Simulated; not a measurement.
# As monolayer: modes against uniaxial strain along a, the zigzag direction, with the width clamped

Aim: how do the optical modes of As monolayer shift and split under this strain?

Method: DFT PBE, scalar-relativistic, plane waves, PAW; PAW set soft_1.

### 1. Starting point

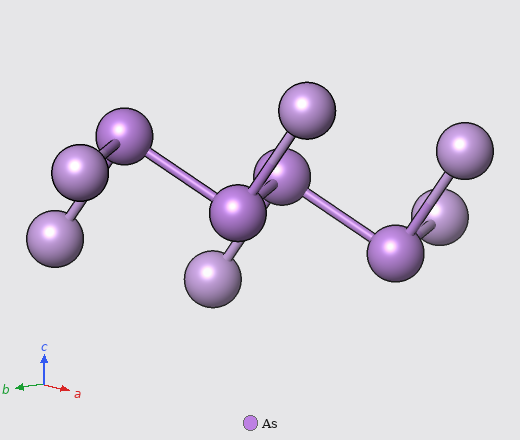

The cell as given, from a free direction (arsenic purple). 2×1×1 cells are drawn. Some periodic images of atoms are drawn too.

The cell holds 2 atoms: 2 As. Its edges and angles: a = 3.610 Å, b = 3.610 Å, c = 26.580 Å, α = 90.0°, β = 90.0°, γ = 120.0°. Vacuum lies along c. The height across the vacuum is the one that the program set for its solve, not the one typed.

### 2. Bringing the structure to rest

The cell and atoms are relaxed, since residual forces and stress would shift the frequencies. The program lengthens the typed cell of 20.0 Å along the normal to 26.6 Å, as its cut-off of the electrostatics needs, and moves no atom.

The input, input.yaml:

```yaml
crystal:
  lattice:
    - [3.61, 0.0, 0.0]
    - [-1.805, 3.12635, 0.0]
    - [0.0, 0.0, 20.0]
  atoms:
    - { symbol: As, position: [0.333333, 0.666667, 0.53475] }
    - { symbol: As, position: [0.666667, 0.333333, 0.46525] }
  periodic: [true, true, false]
kpoints:
  mp_grid: { grid: [9, 9, 1] }
hamiltonian:
  xc: pbe
  pseudopotentials: { kind: paw, paw: { folder: soft_1 } }
scf:
  occupations: { method: gaussian, width: 0.02 }
output:
  forces: true
  stress: true
  eigenvalues: true
relax:
  adjacent_minimum: "off"
  f_tol: 0.005
  max_steps: 80
  cell: { stress_2d_tol: 0.02 }
```

Run with:

```bash
> dft run input.yaml --threads 4 --pin off --max-ram 16384MiB --backend cpu --events-out ev --progress --plain --runs-dir out
```

Numbers of over 12 decimals in the logs are rounded to 6 here.

Output:

```text
Warning: crystal.periodic: the lattice vector that does not repeat stood 0.000° off the slab's normal, 20.000 Å along it as the deck builds it. The run solves the slab on a vector along the normal, 26.580 Å long, with every atom where it was (on the deck's vector they left 18.61 Å outside them, and the widest stretch free of ions among them is 1.39 Å). A fractional position that the run reports is one of the run's ce [...]
Warning: the atoms were moved onto the symmetric positions of the space group found under crystal.symmetry.tolerance 1.0e-5 (fractional; no operation is sought that the atoms, as they stand in a round, miss by more than twice it, and no atom is moved by as much as it), and the run uses the moved positions. Before a round's move an operation carried an atom to 3.61e-6 Å from where it should land, the largest such dist [...]
crystal.periodic: the lattice vector that does not repeat stood 0.000° off the slab's normal, 20.000 Å along it as the deck builds it. The run solves the slab on a vector along the normal, 26.580 Å long, with every atom where it was (on the deck's vector they left 18.61 Å outside them, and the widest stretch free of ions among them is 1.39 Å). A fractional position that the run reports is one of the run's cell, which [...]
Engine: dft, x86_64-unknown-linux-gnu
Pseudopotentials: kind: paw
Pseudopotential: As, paw, valence charge 15, recommended cutoff 420 eV (normal), soft_1/As.paw
Functional definition: PBE
  parameter kappa = 0.804
  parameter beta = 0.066725
  exchange = pbe_x(kappa = kappa, mu = beta*pi^2/3)
  correlation = pbe_c(beta = beta)
Crystal: 2 atoms, lattice volume = 299.985 Å³
Basis set: ecut = 420 eV, 5801 PW (Γ), exchange–correlation on 50×50×360 points (8 copies of the dense FFT grid, shifted against one another)
Bands: 19, of which v1, the nominal top of the filled ones, is band 15 counted from 1 (14 counted from 0)
Symmetry: 12 space group operations
Space group: P-3m1 (ITA 164), of the structure as read, at distance tolerance 6.7e-5 Å
k-points: 12 of 81
Non-local potential: As, projectors of the file, l = 0: 2, l = 1: 2, l = 2: 3, l = 3: 1
PAW form: soft (Blöchl's): semilocal exchange-correlation on the pseudo side does not see the compensation charge
PAW one-centre angular grid: As, 590 points (default); XC on 64 Gauss nodes
Initial density: superposition of atomic densities (neutral atoms: chi_scale 0, normalization atom)
Initial wavefunctions: pseudopotential atomic-orbital guess
Functional: x = pbe(κ = 0.804, μ = 0.219515), c = pbe(β = 0.066725)
iter 1 solved again at ethr=9.59e-4 eV; its pass at ethr=3.10e-3 eV (dr2=2.88e-1 eV) is discarded
SCF iter   1: F=—  HF=-9712.324944 eV  |F-HF|=—  |Δ(HF+E_count)|=         —  Δρ=1.09e-2  dr2=2.88e-1  ethr=9.59e-4  ⟨swp⟩=1.8  Hψ=1896  notcnv=0
preconditioner: auto → none  [insulator: Δε(μ)=1.752 eV  Ē_g=9.568 eV  σ=0.020 eV  W_gap=1.00  n_scr=14 (ndim 8)  ℏωp=6.8 eV  f_vac=0.787  D(μ)=0.00/eV (n_scr^D=0)  ε∞_Penn≈1.5]
SCF iter   2: F=—  HF=-9712.283848 eV  |F-HF|=—  |Δ(HF+E_count)|=   4.11e-2  Δρ=5.14e-3  dr2=5.07e-2  ethr=9.59e-4  ⟨swp⟩=3.1  Hψ=353  notcnv=0
SCF iter   3: F=—  HF=-9712.280627 eV  |F-HF|=—  |Δ(HF+E_count)|=   3.22e-3  Δρ=8.42e-4  dr2=2.48e-3  ethr=1.69e-4  ⟨swp⟩=4.0  Hψ=504  notcnv=0
SCF iter   4: F=—  HF=-9712.279801 eV  |F-HF|=—  |Δ(HF+E_count)|=   8.27e-4  Δρ=2.72e-4  dr2=6.70e-5  ethr=8.26e-6  ⟨swp⟩=3.6  Hψ=543  notcnv=0
SCF iter   5: F=—  HF=-9712.279830 eV  |F-HF|=—  |Δ(HF+E_count)|=   2.88e-5  Δρ=4.10e-5  dr2=1.64e-6  ethr=2.23e-7  ⟨swp⟩=2.9  Hψ=310  notcnv=0
SCF iter   6: F=—  HF=-9712.279830 eV  |F-HF|=—  |Δ(HF+E_count)|=   4.83e-7  Δρ=5.07e-6  dr2=1.64e-7  ethr=3.33e-10  ⟨swp⟩=11.5  Hψ=1419  notcnv=0
iter 7 did not close the SCF: its close was put off until two iterations running show no level that it waits for move by more than its bar (scf_convergence_deferred on its scf_iter line)
SCF iter   7: F=-9712.279830 eV  HF=-9712.279830 eV  |F-HF|=1.89e-9  |Δ(HF+E_count)|=   8.54e-8  Δρ=8.18e-7  dr2=2.54e-9  ethr=3.33e-10  ⟨swp⟩=5.9  Hψ=998  notcnv=0
SCF iter   8: F=-9712.279830 eV  HF=-9712.279830 eV  |F-HF|=1.75e-10  |Δ(HF+E_count)|=  2.58e-10  Δρ=1.72e-7  dr2=5.63e-11  ethr=8.46e-12  ⟨swp⟩=1.8  Hψ=761  notcnv=0
SCF 1 converged in 8 iterations: F = -9712.279830 eV  dr2 = 5.63e-11
  greatest PAW one-centre occupation: 0.999 electrons in one spin orbital (limit 2), on the As atom at site 1 (counted from 0), in its partial waves of l = 2
relax step   1: F+E_penalty+E_count = -9712.27983006 eV  Δ(F+E_penalty+E_count) = +0.000e0 eV  max|allowed force component| = 3.799e-3 eV/Å  Δτ_max = 0.0000 Å  P = -0.067 N/m  Ω = 299.985 Å³  fix = [c, alpha, beta]  reactions: c -0.000 N/m  (8 SCF iters, dr2 threshold 1.00e-7 eV, accepted)
Crystal: 2 atoms, lattice volume = 299.517 Å³
Initial density: handed on by an earlier stage of this run
Initial wavefunctions: those handed on with the density
iter 1 solved again at ethr=1.84e-8 eV; its pass at ethr=3.10e-3 eV (dr2=5.52e-6 eV) is discarded
SCF iter   1: F=—  HF=-9712.279883 eV  |F-HF|=—  |Δ(HF+E_count)|=         —  Δρ=2.99e-5  dr2=5.54e-6  ethr=1.84e-8  ⟨swp⟩=3.8  Hψ=1537  notcnv=0
preconditioner: auto → none  [insulator: Δε(μ)=1.635 eV  Ē_g=9.428 eV  σ=0.020 eV  W_gap=1.00  n_scr=14 (ndim 8)  ℏωp=6.8 eV  f_vac=0.794  D(μ)=0.00/eV (n_scr^D=0)  ε∞_Penn≈1.5]
SCF iter   2: F=—  HF=-9712.279883 eV  |F-HF|=—  |Δ(HF+E_count)|=   2.39e-7  Δρ=1.25e-5  dr2=2.12e-7  ethr=1.84e-8  ⟨swp⟩=2.9  Hψ=373  notcnv=0
SCF iter   3: F=—  HF=-9712.279883 eV  |F-HF|=—  |Δ(HF+E_count)|=   3.60e-8  Δρ=5.96e-6  dr2=4.56e-8  ethr=2.85e-11  ⟨swp⟩=9.6  Hψ=1341  notcnv=0
SCF iter   4: F=—  HF=-9712.279883 eV  |F-HF|=—  |Δ(HF+E_count)|=   2.33e-8  Δρ=2.55e-6  dr2=9.28e-9  ethr=1.52e-10  ⟨swp⟩=2.4  Hψ=411  notcnv=0
SCF iter   5: F=-9712.279883 eV  HF=-9712.279883 eV  |F-HF|=1.29e-10  |Δ(HF+E_count)|=   1.23e-9  Δρ=5.37e-7  dr2=4.23e-10  ethr=2.85e-11  ⟨swp⟩=4.9  Hψ=847  notcnv=0
SCF 2 converged in 5 iterations: F = -9712.279883 eV  dr2 = 4.23e-10
relax step   2: F+E_penalty+E_count = -9712.27988296 eV  Δ(F+E_penalty+E_count) = -5.290e-5 eV  max|allowed force component| = 9.657e-3 eV/Å  Δτ_max = 0.0006 Å  P = -0.023 N/m  Ω = 299.517 Å³  energy of the carried Pulay correction = +1.192e-5 eV  fix = [c, alpha, beta]  reactions: c -0.000 N/m  (5 SCF iters, dr2 threshold 8.56e-9 eV, accepted)
Crystal: 2 atoms, lattice volume = 299.111 Å³
Basis set: ecut = 420 eV, 5789 PW (Γ), exchange–correlation on 50×50×360 points (8 copies of the dense FFT grid, shifted against one another)
iter 1 solved again at ethr=1.33e-7 eV; its pass at ethr=3.10e-3 eV (dr2=4.00e-5 eV) is discarded
SCF iter   1: F=—  HF=-9712.279751 eV  |F-HF|=—  |Δ(HF+E_count)|=         —  Δρ=1.03e-4  dr2=3.54e-5  ethr=1.33e-7  ⟨swp⟩=3.0  Hψ=1478  notcnv=0
preconditioner: auto → none  [insulator: Δε(μ)=1.650 eV  Ē_g=9.447 eV  σ=0.020 eV  W_gap=1.00  n_scr=14 (ndim 8)  ℏωp=6.8 eV  f_vac=0.794  D(μ)=0.00/eV (n_scr^D=0)  ε∞_Penn≈1.5]
SCF iter   2: F=—  HF=-9712.279745 eV  |F-HF|=—  |Δ(HF+E_count)|=   5.86e-6  Δρ=4.56e-5  dr2=3.06e-6  ethr=1.18e-7  ⟨swp⟩=3.5  Hψ=433  notcnv=0
SCF iter   3: F=—  HF=-9712.279748 eV  |F-HF|=—  |Δ(HF+E_count)|=   2.43e-6  Δρ=1.51e-5  dr2=2.83e-7  ethr=1.02e-8  ⟨swp⟩=2.2  Hψ=276  notcnv=0
SCF iter   4: F=—  HF=-9712.279748 eV  |F-HF|=—  |Δ(HF+E_count)|=   1.17e-7  Δρ=2.70e-6  dr2=1.35e-8  ethr=9.45e-10  ⟨swp⟩=3.2  Hψ=341  notcnv=0
SCF iter   5: F=-9712.279748 eV  HF=-9712.279748 eV  |F-HF|=5.38e-10  |Δ(HF+E_count)|=   1.17e-9  Δρ=5.53e-7  dr2=4.98e-10  ethr=1.94e-11  ⟨swp⟩=8.7  Hψ=1255  notcnv=0
SCF 3 converged in 5 iterations: F = -9712.279748 eV  dr2 = 4.98e-10
relax step   3: F+E_penalty+E_count = -9712.27974773 eV  Δ(F+E_penalty+E_count) = +1.352e-4 eV  max|allowed force component| = 6.060e-2 eV/Å  Δτ_max = 0.0024 Å  P = +0.068 N/m  Ω = 299.111 Å³  energy of the carried Pulay correction = +2.230e-5 eV  fix = [c, alpha, beta]  (5 SCF iters, dr2 threshold 5.83e-9 eV, rejected (line search))
[...]
relax step   4: F+E_penalty+E_count = -9712.27989365 eV  Δ(F+E_penalty+E_count) = -1.070e-5 eV  max|allowed force component| = 6.323e-5 eV/Å  Δτ_max = 0.0003 Å  P = -0.000 N/m  Ω = 299.361 Å³  energy of the carried Pulay correction = +1.592e-5 eV  fix = [c, alpha, beta]  reactions: c -0.000 N/m  (7 SCF iters, accepted)
Initial wavefunctions: pseudopotential atomic-orbital guess (no wavefunctions were taken with the density)
iter 1 solved again at ethr=1.54e-7 eV; its pass at ethr=3.10e-3 eV (dr2=4.62e-5 eV) is discarded
SCF iter   1: F=—  HF=-9712.279871 eV  |F-HF|=—  |Δ(HF+E_count)|=         —  Δρ=1.23e-6  dr2=2.00e-9  ethr=1.54e-7  ⟨swp⟩=5.4  Hψ=2402  notcnv=0
eigensolver tolerance schedule: the retry pair's looser diagonalisation over-reported the residual by 23053.22 of it (diagonalisation noise at an unbounded share of the residual, at the tolerance the schedule requests for it); recorded, not acted on — ethr = c·dr2/N_el stays at c = 1.0e-1
preconditioner: auto → none  [insulator: Δε(μ)=1.635 eV  Ē_g=9.431 eV  σ=0.020 eV  W_gap=1.00  n_scr=14 (ndim 8)  ℏωp=6.8 eV  f_vac=0.794  D(μ)=0.00/eV (n_scr^D=0)  ε∞_Penn≈1.5]
SCF iter   2: F=—  HF=-9712.279878 eV  |F-HF|=—  |Δ(HF+E_count)|=   6.04e-6  Δρ=5.19e-7  dr2=1.14e-9  ethr=6.67e-12  ⟨swp⟩=5.2  Hψ=674  notcnv=0
SCF iter   3: F=—  HF=-9712.279878 eV  |F-HF|=—  |Δ(HF+E_count)|=  1.80e-10  Δρ=2.75e-7  dr2=1.04e-10  ethr=3.80e-12  ⟨swp⟩=2.0  Hψ=274  notcnv=0
SCF iter   4: F=—  HF=-9712.279878 eV  |F-HF|=—  |Δ(HF+E_count)|=  1.40e-10  Δρ=8.29e-8  dr2=1.43e-11  ethr=1.00e-12  ⟨swp⟩=3.6  Hψ=468  notcnv=0
SCF iter   5: F=—  HF=-9712.279878 eV  |F-HF|=—  |Δ(HF+E_count)|=  1.09e-11  Δρ=3.10e-8  dr2=3.97e-12  ethr=1.00e-12  ⟨swp⟩=1.2  Hψ=231  notcnv=0
SCF iter   6: F=-9712.279878 eV  HF=-9712.279878 eV  |F-HF|=4.55e-11  |Δ(HF+E_count)|=    0.00e0  Δρ=6.94e-9  dr2=1.27e-13  ethr=1.00e-12  ⟨swp⟩=9.8  Hψ=1345  notcnv=0
SCF 5 converged in 6 iterations: F = -9712.279878 eV  dr2 = 1.27e-13
relax step   5: F+E_penalty+E_count = -9712.27987750 eV  Δ(F+E_penalty+E_count) = +1.615e-5 eV  max|allowed force component| = 4.829e-5 eV/Å  Δτ_max = 0.0000 Å  P = -0.000 N/m  Ω = 299.361 Å³  fix = [c, alpha, beta]  reactions: c -0.000 N/m  stress off target by 2.46e-4 N/m on what of the cell is left free  SCF on the basis re-selected at this cell (its energy is not comparable with the rows above)  (6 SCF iters)
basis re-selected at this cell: Δ(F+E_penalty+E_count) = +1.615e-5 eV, ΔP = -0.000 N/m vs the last step (what re-selecting the basis moved, of the pressure what is left beyond the Pulay correction that the steps carried, after the strain that the cell walked since its last selection, with what the two solves' SCF thresholds leave and, on support functions, any second-order correction that the steps lacked; it is no m [...]
SCF converged after 6 iterations
Free energy (F): -9712.279878 eV
Harris-Foulkes:  -9712.279878 eV  (|F-HF|=4.55e-11)
Internal energy: -9712.279878 eV  (E = F + TS)
E sigma→0 (E₀):  -9712.279878 eV
Fermi energy:    -4.550941 eV
--- Per-component energies (eV) ---
  E_band       = -914.413950
  E_kinetic    = 192.144134
  E_local      = -45107.437426  (includes V_loc(G=0)·N_el)
  E_nonlocal   = -785.986604
  E_hartree    = 22578.472486
  E_xc         = -139.488429
  E_vxc        = -145.560885  (∫ρ·V_xc dr)
  E_paw        = -4026.744403  (= ΣΔE_a)
  E_vpaw       = -224.518155  (= ΣTr[D̂ρ^β])
  E_aug_tail   = -0.000014  (compensation charges beyond the density's cutoff)
  E_ewald      = 17576.760378
  E_smearing   = -0.000000  (= −TS)
  E_closure    = -0.000000  (closes the sum)
  Σ components = -9712.279878   (vs F -9712.279878, Δ=0.00e0)
--- Forces (eV/Å), atoms counted from 1 ---
  atom   1  As    -0.00000000     0.00000000    -0.00004829
  atom   2  As     0.00000000    -0.00000000     0.00004829
  max |Σ_I F_I| component: 2.89e-19 eV/Å
--- 2D stress c σ (N/m, compression-positive) ---
       -0.000246      -0.000000      -0.000000
       -0.000000      -0.000246       0.000000
       -0.000000       0.000000      -0.000000
  P = ½ c Tr σ = -0.0002 N/m
--- Band table (eV; the first three rows and the last of 12) ---
  k-point 0: bands = [... 11 lower, -12.5337, -5.9029, -5.3684, -5.3684, -3.4132, -1.8660, -1.8660, -0.5145]
  k-point 1: bands = [... 11 lower, -12.5179, -6.7002, -5.8293, -5.7107, -2.7664, -1.8207, -1.5226, -0.2850]
  k-point 2: bands = [... 11 lower, -12.6286, -8.2849, -6.3569, -5.7479, -3.4834, -1.0187 (-1.0187°), -1.0175, 0.1683]
  k-point 11: bands = [... 11 lower, -15.2908, -9.7081, -7.3426, -7.3426, -3.3397, -0.7827, -0.7827, 2.7362]
  ° read free of the cell's end (the report's vacuum.weakly_bound_levels)
--- Relaxed structure (4 steps of the walk, 3 accepted, 1 SCFs on fresh bases) ---
  F+E_penalty+E_count = -9712.27987750 eV   max|allowed force component| = 4.829e-5 eV/Å   (the final SCF, on the basis selected at the relaxed cell)
  cell:  # Å, volume = 299.3605 Å³
    - [3.606239, 0.0, 0]
    - [-1.803119, 3.123094, 0]
    - [0, 0, 26.58]
  atoms:
    - { symbol: As, position: [0.333333, 0.666667, 0.402383] }
    - { symbol: As, position: [0.666667, 0.333333, 0.350062] }
```

It took 4.9 s on 4 threads of Intel Xeon Platinum 8488C (Sapphire Rapids), shared host; peak memory 0.64 GiB.

Relaxation path:

```
step  energy less that of the first step (eV)  largest force component (eV/Å)  volume (Å³)
   1                                   0.0000                          0.0038       299.99
   2                                  -0.0001                          0.0097       299.52
   3                                   0.0001                          0.0606       299.11
   4                                  -0.0001                          0.0001       299.36
  5*                                   0.0000                          0.0000       299.36
```

Relaxation steps marked * repeat the geometry before them on a plane-wave basis chosen anew for their cell, so energy and pressure can jump there. Relaxation step 3 was tried and not accepted.

The run keeps the 12 symmetry operations that it works with, so distortions that break them were not tested.

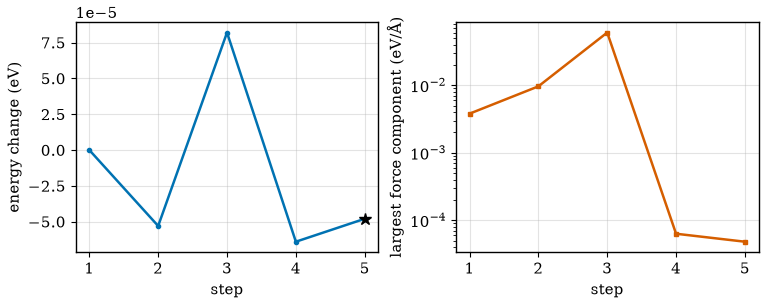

Energy and largest force along the relaxation. Stars mark steps on a basis chosen anew.

```csv
cell as run,before,after,change
a (Å),3.610,3.606,-0.1 %
b (Å),3.610,3.606,-0.1 %
```

Final coordinates:

```xyz
2
Lattice="3.6062 0.0000 0.0000 -1.8031 3.1231 0.0000 0.0000 0.0000 26.5800" Properties=species:S:1:pos:R:3
As    0.0000    2.0821   10.6954
As    1.8031    1.0410    9.3046
```

This step gave:

```yaml
gap_on_the_k_mesh: 1.635 eV
area_per_atom: 5.631 Å²
```

The cell shrank by 0.1 % in its periodic edges.

### 3. Tight relaxation

Phonons need small forces and stress, so the relaxation is finished with tight tolerances on 9×9×1 k points.

input.yaml, the sections that differ from step 2:

```yaml
crystal:
  lattice:
    - [3.60623874, 0.0, 0.0]
    - [-1.80311937, 3.1230943609, 0.0]
    - [0.0, 0.0, 26.58]
  atoms:
    - { symbol: As, position: [0.3333333333, 0.6666666667, 0.402383496] }
    - { symbol: As, position: [0.6666666667, 0.3333333333, 0.3500619517] }
  periodic: [true, true, false]
scf:
  occupations: { method: fixed }
relax:
  adjacent_minimum: "off"
  f_tol: 0.001
  max_steps: 60
  cell: { stress_2d_tol: 0.002 }
# kpoints, hamiltonian, output: as in step 2
```

Output:

```text
[...]
Crystal: 2 atoms, lattice volume = 299.361 Å³
Basis set: ecut = 420 eV, 5801 PW (Γ), exchange–correlation on 50×50×360 points (8 copies of the dense FFT grid, shifted against one another)
Bands: 19, of which v1, the nominal top of the filled ones, is band 15 counted from 1 (14 counted from 0)
Symmetry: 12 space group operations
[...]
k-points: 12 of 81
[...]
° read free of the cell's end (the report's vacuum.weakly_bound_levels)
--- Relaxed structure (1 steps of the walk, 1 accepted, 1 SCFs on fresh bases) ---
[...]
cell:  # Å, volume = 299.3605 Å³
    - [3.606239, 0.0, 0.0]
    - [-1.803119, 3.123094, 0.0]
    - [0.0, 0.0, 26.58]
  atoms:
    - { symbol: As, position: [0.333333, 0.666667, 0.402383496] }
    - { symbol: As, position: [0.666667, 0.333333, 0.3500619517] }
[key lines of the parts left out:]
SCF converged after 6 iterations
Free energy (F): -9712.279878 eV
Fermi energy:    -5.368400 eV
P = ½ c Tr σ = -0.0002 N/m
```

Elapsed: 2.1 s, on 4 threads; peak memory 0.63 GiB; 7.5 s of CPU time.

Little changed from the start: no atom moved by 0.005 Å and no cell edge by 0.1 %.

The largest force component left is 0.048 meV/Å, within the tolerances set.

[end of part 1 of 2]

[Logs are printed without paths, hosts, clocks, repeated set-up lines and the standing remarks that a program may print on its own settings, such as how far it seeks lower states.]

[Hosts, paths, dates, database ids (printed as entryN), source tags and the programs' standing remarks are cut or masked in the printed files.]
